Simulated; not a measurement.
# BClH2 (SMILES BCl): what the fields show

```xyz
4

B    -0.1167    0.0217   -0.0753
Cl    1.3650   -0.3953    0.7212
H    -1.1062   -0.5595    0.2404
H    -0.0866    0.8728   -0.9066
```

Geometry: PBE0-D4/def2-TZVP.

Theory: isolated molecule in a Gaussian basis; Hartree-Fock.

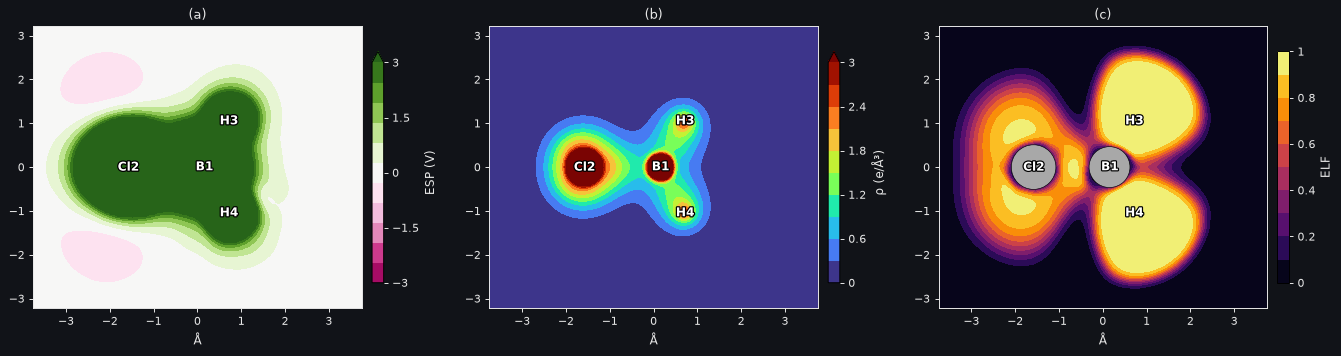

Figure 1. (a) electrostatic potential; (b) electron density; (c) ELF on the molecular plane. Grey discs cover the atomic cores in the ELF map.

### Read the bonding off the picture.

The plane passes through B, Cl and H nuclei. B–Cl (1.73 Å): the density is about 1.5 e/Å³ at the midpoint; the ELF peaks at about 0.90 between the atoms (a polar covalent bond). B–H (1.19 Å): the density is about 1.3 e/Å³ at the midpoint; the ELF climbs to about 1 towards the hydrogen, as it does in any bond to H (an ordinary covalent bond to hydrogen). The ELF also peaks beside Cl2, away from the bonds: lone-pair regions. In this plane, outside the dense part of the molecule, the potential is most negative (−0.5 V) near Cl2.

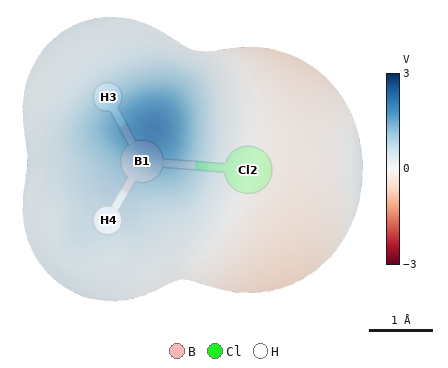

Figure 2. The electrostatic potential painted on the density surface at 0.002 e/bohr³, seen at a tilt; red is negative and blue positive.

### Which sites attract a positive test charge, and which a negative one?

A positive charge is drawn to the negative regions and a negative charge to the positive ones. The most negative region (about −0.5 V) lies over Cl2, the most positive (about +2.2 V) over B1. Cl2 shows a σ-hole: about +0.3 V at the tip opposite its bond, against about −0.3 V on its flanks.

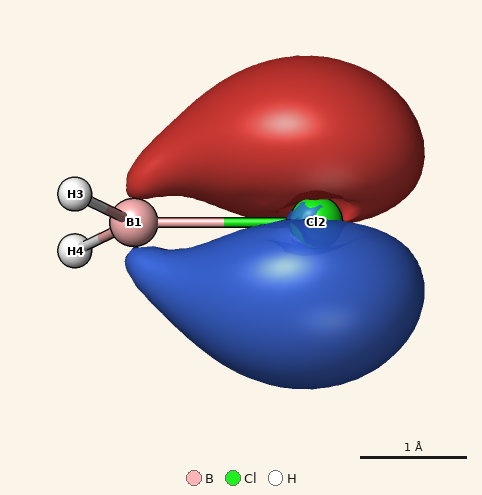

Figure 3. The HOMO−1 at ±0.15 Å⁻³ᐟ² (red and blue are the two phases), seen from one side.

### What is the character of this orbital?

Its weight (Hirshfeld) is mainly on Cl2 (about 85 %) and B1 (about 10 %); it changes sign across the molecular plane (π type). Its energy is −13.17 eV.

Run time: the run behind this (4 atoms in its input) took 0.49 s on one thread of AMD EPYC 7R43 (Zen 3). Command: `dft run in.yaml --threads 1 --pin off --max-ram 2610MiB --events-out events.jsonl --progress --plain --runs-dir runs`. The host was shared, so the time is rough. The program was a development build.
